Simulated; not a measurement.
Bh⁺ (Z = 107, 106 electrons) in the configuration [Rn] 5f14 6d4 7s2 (high spin). It is put inside a hard spherical wall of varying radius. Method: scalar-relativistic Kohn-Sham, PBEsol, spin-polarised, spherical densities, finite nucleus; computed with the in-house radial solver. Wanted, and plotted below: the outer orbital energies (spin up).

The levels rise as the wall closes in: 7p↑ goes from −7.37 eV at 15 bohr to 79.1 eV at 2.5 bohr and passes zero between 6 and 4 bohr. On compression 6d↑ drops below 7s↑ between 4 and 3.5 bohr; the level of higher l rises less. The fastest to rise is 7p↑ (by 86.5 eV), the slowest 6p↑ (by 25.4 eV): the wall presses hardest on the most extended orbitals.

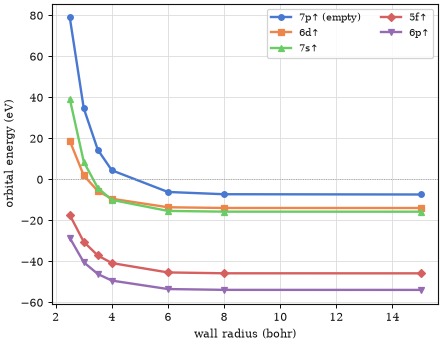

Run times: 7 timed runs behind this needed 0.44 to 0.47 s of wall time each (median 0.45 s), on one thread (processor not recorded).
